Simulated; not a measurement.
# ClH$_{3}$OSi$_{2}$: what the fields show

Input

```
crystal:
  periodic: [false, false, false]
  atoms:
    - {symbol: O, position_ang: [-1.832302, 1.128109, -1.423708]}
    - {symbol: Si, position_ang: [-0.545502, 1.109779, -0.613509]}
    - {symbol: Si, position_ang: [0.257762, -0.870122, 0.374969]}
    - {symbol: Cl, position_ang: [2.006829, -0.408530, 1.354865]}
    - {symbol: H, position_ang: [0.301268, 2.318285, -0.380118]}
    - {symbol: H, position_ang: [0.537444, -1.886770, -0.666360]}
    - {symbol: H, position_ang: [-0.725500, -1.390750, 1.353859]}
basis:
  gaussian: {orbitals: def2-TZVPP}
hamiltonian: {xc: pbe0, dispersion: d4}
output: {orbitals: {seedname: orbitals}}
```

Command:

```sh
dft run in.yaml --threads 2 --pin off --events-out ev --progress --plain --max-ram 4352MiB
```

Geometry: PBE0-D4/def2-TZVP.

Level of theory: RKS PBE0-D4/def2-TZVPP.

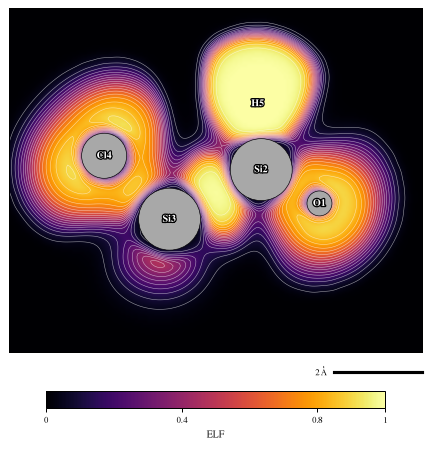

Figure 1. Electron localisation function on the plane of atoms O1, Si2 and H5. Grey discs cover the atomic cores.

Question: Read the bonding off the picture.

Answer:
- The plane passes through O, Si, Cl and H nuclei.
- Si–O (1.52 Å): the ELF peaks at about 0.85 between the atoms; a polar covalent bond.
- Si–Cl (2.06 Å): the ELF peaks at about 0.85 between the atoms: a shared but strongly polarised pair.
- Si–Si (2.35 Å): the ELF peaks at about 1 between the atoms; a shared electron pair.
- Si–H (1.49 Å): the ELF climbs to about 1 towards the hydrogen, as it does in any bond to H.
- The ELF also peaks beside O1 and Cl4, away from the bonds: lone-pair regions.

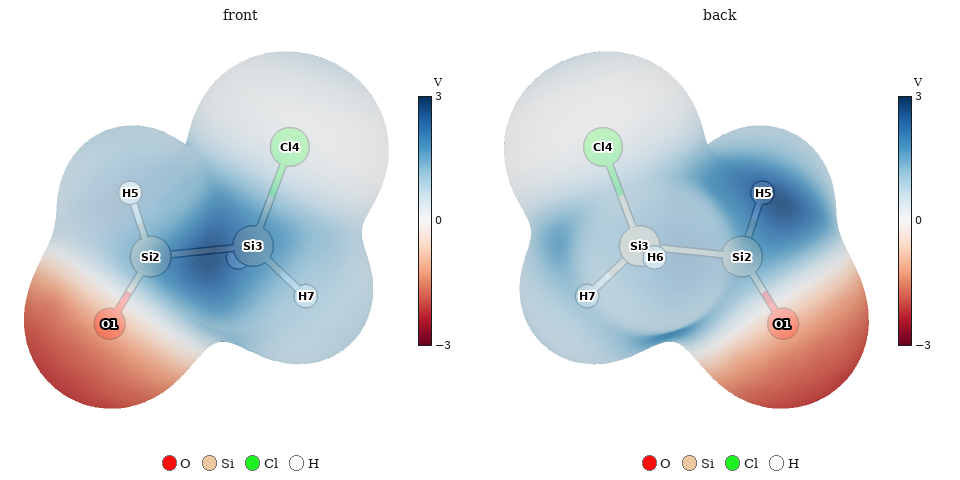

Figure 2. The molecular electrostatic potential painted on the density surface at 0.002 e/bohr³, seen from the front and from behind; red is negative and blue positive.

Question: Where is the surface potential most negative and most positive?

Answer: The most negative region (about −2.1 V, or −48 kcal/mol for a unit charge) lies over O1, the most positive (about +2.7 V, or +62 kcal/mol for a unit charge) over Si2. O1 is a likely acceptor of a hydrogen bond.

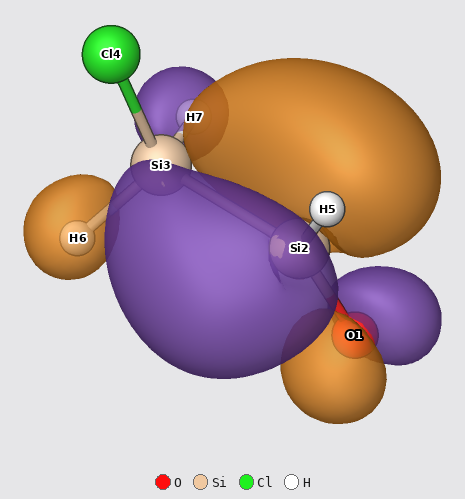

Figure 3. One frontier orbital at ±0.08 Å⁻³ᐟ² (orange and purple are the two phases), seen at an oblique angle.

Question: Which orbital is it: HOMO or LUMO?

Answer: The LUMO, at −2.68 eV. It lies mainly on Si2 (about 60 %), Si3 (about 15 %) and O1 (about 15 %).

Run time: the PBE0-D4/def2-TZVPP run behind this (7 atoms in its input) took 3.9 s (wall time) on 2 threads of Arm Neoverse V2. The host was shared, so the time is rough. The program was a development build.
